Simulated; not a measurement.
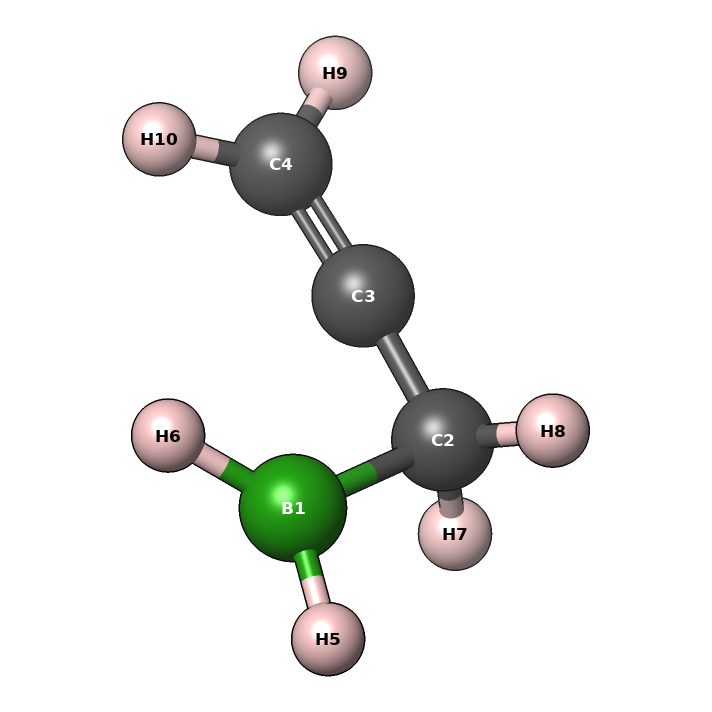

Atoms carry their numbers in the input. The species has charge +1 and is a spin singlet. The geometry was computed by an optimisation with PBE0-D4/def2-TZVP. No frequency run is at hand to confirm it as a minimum.

Estimate the angles C2–B1–H5, C2–B1–H6, B1–C2–C3, B1–C2–H7, C3–C2–H7, C2–C3–C4, C3–C4–H9, C3–C4–H10.

```csv
angle,degrees
C2–B1–H5,110.6
C2–B1–H6,124.6
B1–C2–C3,94.6
B1–C2–H7,105.4
C3–C2–H7,117.4
C2–C3–C4,176.2
C3–C4–H9,118.3
C3–C4–H10,123.1
```

Time and hardware: the PBE0-D4/def2-TZVP relaxation behind this (10 atoms in its input) took 52 s of wall time on 2 threads of Arm Neoverse V2. The host was shared, and the program was a development build.
